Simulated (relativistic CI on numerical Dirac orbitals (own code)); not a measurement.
```
atom W  Z=74  charge=5  electrons=69
nucleus A=184  rms_radius_fm=5.3658
hamiltonian dirac-coulomb  breit=on  qed=on  c_scale=1
orbitals kli  potential=per-configuration
slater_scale 0.7
correlation none
mixing on
configurations
  [Xe] 4f14 5d
  [Kr] 4d10 4f14 5s2 5p5 5d2
end
absorption O2,3 T=10 lorentz=1 gauss=0.3
crystal_field D3d 10Dq=48800 Dsigma=170 Dtau=-50
```

Multiplet model: relativistic Dirac–Coulomb–Breit theory, one configuration a step, Slater integrals scaled by 0.7, 10 K, Voigt broadening (Lorentzian 1 eV, Gaussian 0.3 eV full widths), computed with a radial Dirac CI code. Dichroism is for the ground state at zero temperature, magnetised by an exchange field of 10 meV on Sz (linear: z less the mean of x and y).

The O₂,₃ X-ray absorption spectrum that results, with the strongest transitions as sticks:

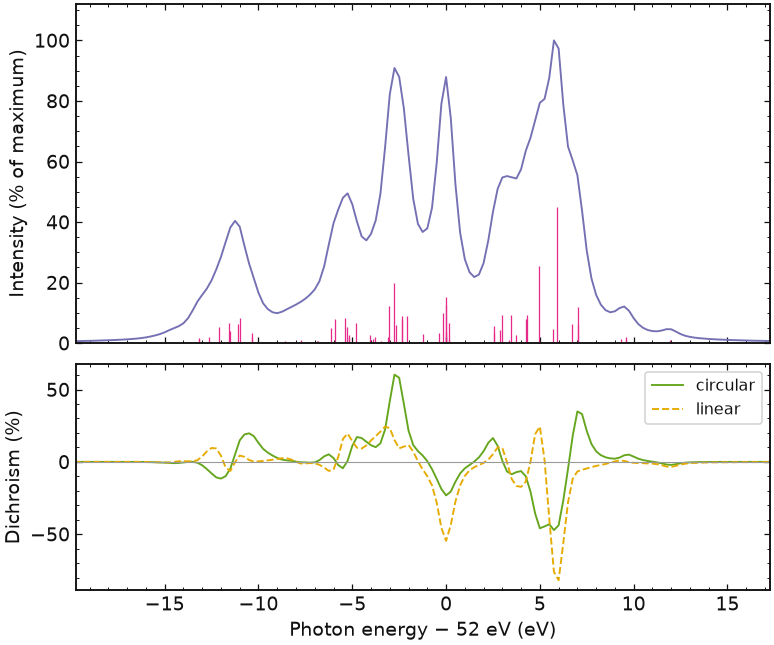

The main maxima lie at 40.8 eV (40), 46.7 eV (49), 49.3 eV (91), 52.0 eV (88), 55.3 eV (55), 57.8 eV (100) and 61.4 eV (12), heights in % of the largest; the centroid is at 51.6 eV. The ground state has S = 0.50. The circular dichroism (Δm = −1 less Δm = +1) is largest at 49.2 eV, 60 % of the isotropic maximum. The magnetised ground state has ⟨Lz⟩ = 0.18 and ⟨Sz⟩ = −0.18.

Note: free-ion energies, so absolute edge positions are off by a few eV from solids; core and valence shell share one n, so the strongest features autoionise and are far broader and can lie several eV off in experiment.
